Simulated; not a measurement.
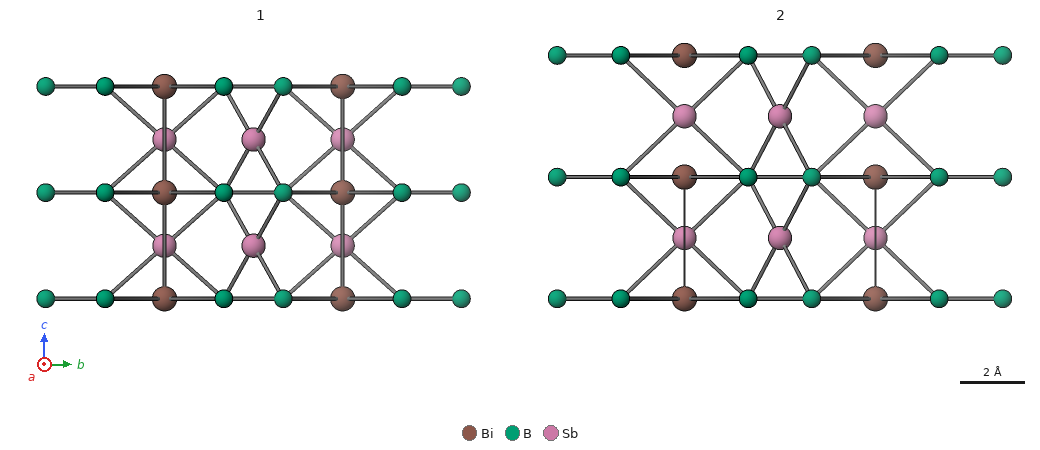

Two geometries of solid BiB2Sb3 (built on the YB2Ru3-191 type type), drawn at one scale. One is the start of a relaxation, the other its converged end. A ball-and-stick model of the cell of the calculation, repeated 1 × 1 × 2 with one cell outlined, seen along the a axis.

All numbers below come from DFT, PBEsol, plane waves, PAW. Settings: plane-wave cutoff 420 eV; k-point mesh 6 × 6 × 6; occupations fermi dirac; smearing width 0.03 eV; no spin polarisation; cell and atoms relaxed; force threshold 0.01 eV/Å; at most 120 steps.

Which one is relaxed?

Structure 1 is the relaxed one. After 7 accepted moves (9 points after the start) the energy has fallen by 338 meV per atom. All forces vanish by symmetry, so only the cell relaxes. Pressure: −11.81 GPa at the start and 0.00 GPa at the end. At 2 points the geometry stayed and the basis and grid were re-selected for the new cell (energy shift of 1.3 meV per atom at most each time). No atom moves by more than 0.005 Å relative to the cell. The drawn cell changes as follows: a = b 6.938 → 6.473 Å (−6.7 %), c 3.829 → 3.340 Å (−12.8 %); the volume changes by −24.1 %. Near-neighbour distances that change, for instance: Bi–Bi 3.829 → 3.340 Å, B–Bi 4.006 → 3.737 Å, B–Sb 2.771 → 2.506 Å. Bond angles that change, for instance: B–Sb–B 87.4° → 83.6°, B–Sb–B 92.6° → 96.4°, Sb–B–Sb 87.4° → 83.6°. The space group stays P6/mmm (No. 191). The run took 36 s on 2 threads of Arm Neoverse V2, on a shared host, peak memory 0.51 GiB.
